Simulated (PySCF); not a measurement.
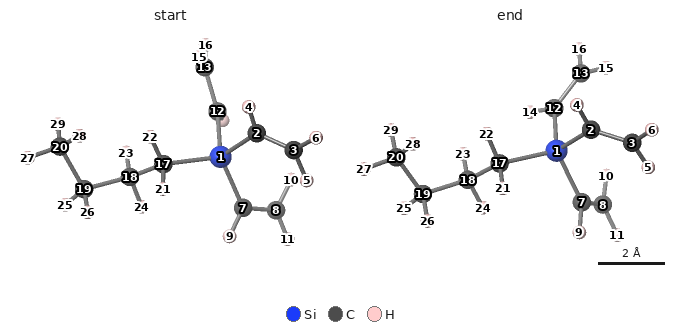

The structure of C₁₀H₁₈Si before (left) and after (right) a relaxation, at one scale.

Style: ball-and-stick. Shown face on.

The start comes from GFN2-xTB. Its atoms were then displaced at random by about 0.03 Å.

The calculation used PBE0-D3(BJ)/def2-SVP geometry optimisation, gas phase in PySCF. 

Q: Summarise the run.

A: The energy falls by 174.9 kJ/mol in 22 geometry steps. The atom that moves furthest after the best rigid fit is H15 (2.10 Å). Largest moves by element: H 2.10 Å, C 1.13 Å, Si 0.23 Å. Some distances before and after: C2–H4 0.978 → 1.099 Å, Si1–C12 1.981 → 1.877 Å, C8–H11 1.000 → 1.096 Å, C19–H26 1.024 → 1.105 Å. Among the angles between lasting bonds that change: Si1–C17–H22 115.3° → 107.9°, H28–C20–H29 114.4° → 107.4°, H27–C20–H29 114.1° → 107.5°. Among other motions, groups turn about Si1–C12 by about 65°, Si1–C7 by about 25°.

The PBE0-D3(BJ)/def2-SVP geometry optimisation behind this (29 atoms in its input) took 6.8 min of wall time on 2 threads of Intel Xeon 6975P-C, with a peak memory of 1.8 GiB. The host was shared with other jobs, which can slow a run.
